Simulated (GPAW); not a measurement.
# CdBr₂: electron bands

A single layer of CdBr₂ with a hexagonal cell, 3.4 Å from its lowest to its highest nuclei; a = 3.761 Å in the plane. The bands below were calculated in GPAW with the LDA functional (a plane-wave cutoff of 450 eV). Dots are the computed points. Zero is the top of the valence band.

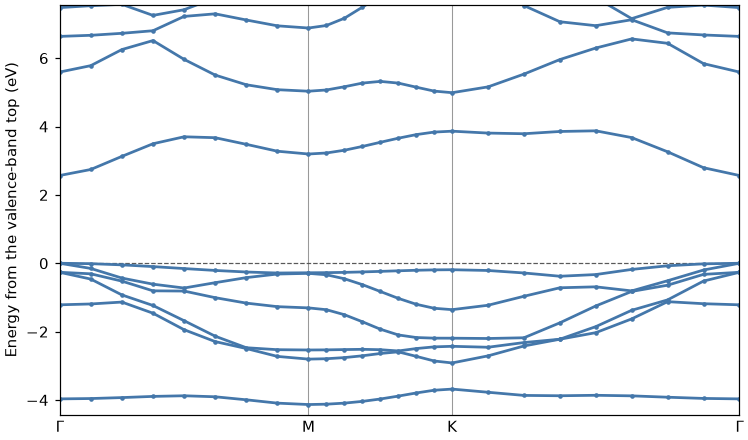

**Where on the path does the valence band peak?** At Γ.

**Where does the lowest empty state lie?** At Γ.

**Is the gap on this path direct, and how large is it?** Direct, 2.57 eV.

Gaps from LDA tend to fall short of measured ones, often by a third or more. The run leaves out spin–orbit coupling, which splits some of these bands by up to a few tenths of an eV.

Wall times in the study that this comes from, which may hold more runs than are used here (GPAW, LDA, CdBr2, 3 atoms, cutoff 450 eV), all on 8 MPI ranks of Arm Neoverse V1, shared host:

| run | k-mesh | wall time |
| --- | --- | --- |
| SCF | 9×9×1 | 5.4 s |
| bands | – | 8.3 s |

Each time is that of one step. Some steps read the files of earlier runs, which need not all be listed here.
